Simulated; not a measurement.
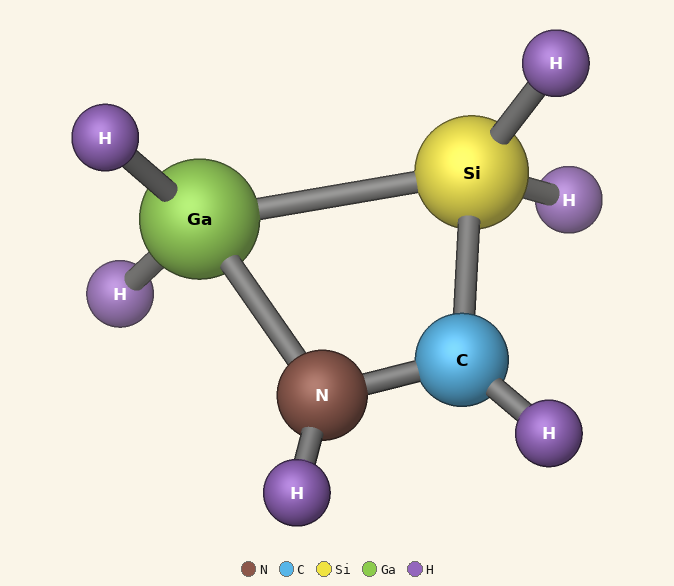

The picture shows the input geometry.

The calculation was set up as follows.

```yaml
crystal:
  periodic: [false, false, false]
  atoms:
    - {symbol: N, position_ang: [-0.134582, 1.091079, -0.623957]}
    - {symbol: C, position_ang: [-0.207000, 1.018984, 0.651892]}
    - {symbol: Si, position_ang: [0.056270, -0.821906, 1.140241]}
    - {symbol: Ga, position_ang: [0.231863, -0.902546, -1.297610]}
    - {symbol: H, position_ang: [-0.253771, 2.008510, -1.052302]}
    - {symbol: H, position_ang: [-0.391061, 1.923694, 1.241294]}
    - {symbol: H, position_ang: [-1.141638, -1.237982, 1.928714]}
    - {symbol: H, position_ang: [1.210143, -0.860715, 2.087245]}
    - {symbol: H, position_ang: [-1.034054, -1.327656, -2.128065]}
    - {symbol: H, position_ang: [1.663830, -0.891462, -1.947452]}
basis:
  gaussian: {orbitals: "6-31G*"}
magnetization: {spin_polarized: true, initial_magnetization: 0}
hamiltonian: {xc: {name: BLYP}}
md: {timestep: 0.5 fs, n_steps: 20, ensemble: nvt_langevin, temperature: 700, initial_velocities: maxwell_boltzmann, friction: 0.01, seed: 295}
```

Command:

```sh
dft run in.yaml --threads 4 --pin off --events-out ev --progress --plain --max-ram 10444MiB
```

Result (its end):

```
mean field -62871.68960123 eV, -2310.4919768832 hartree, gradient 1.9e-5 eV, S^2 0.000000; 1 other end points of the search recorded, 0 dependent functions left out
the calculation of the forces begins
reference -62871.68998127 eV, -2310.4919908497 hartree; 32, 32 occupied and 64, 64 virtual orbitals, 1209 factors
md step    20: t =    10.00 fs  T =   464.3 K  F+E_penalty+E_count = -62871.68960123 eV  E_kin = 0.600107 eV  (33 SCF iters)
Total energy: -62871.68998127 eV, -2310.4919908497 hartree
Atom 0 at    -0.091941     1.149055    -0.692306 Å, force     0.260067    -0.440542     1.112669 eV/Å
Atom 1 at    -0.216606     1.005442     0.607932 Å, force     0.805527     0.724444    -0.346412 eV/Å
Atom 2 at     0.069268    -0.815478     1.173542 Å, force    -0.118927    -0.159015     0.721508 eV/Å
Atom 3 at     0.214174    -0.913790    -1.295226 Å, force    -0.994190     0.074669    -0.754155 eV/Å
Atom 4 at    -0.010410     2.109154    -1.067827 Å, force    -0.270925    -0.048899     0.019254 eV/Å
Atom 5 at    -0.293617     1.892147     1.253017 Å, force    -0.265026     0.289322     0.063109 eV/Å
Atom 6 at    -0.824500    -0.945907     2.447933 Å, force     0.287613    -0.274925    -0.867895 eV/Å
Atom 7 at     1.476038    -0.954586     1.735890 Å, force    -0.185329     0.380599     0.047522 eV/Å
Atom 8 at    -1.237898    -1.084871    -1.985166 Å, force     0.341651    -0.258952    -0.067798 eV/Å
Atom 9 at     1.565637    -0.797355    -2.106764 Å, force     0.139539    -0.286701     0.072198 eV/Å
Dipole moment:     0.002084     0.594991     0.249101 e Å
```

The run converged.

Cost: the run behind this (10 atoms in its input) took 29 s (wall time) on 4 threads of AMD EPYC 7R13. The host was shared with other jobs. The program was a development build.
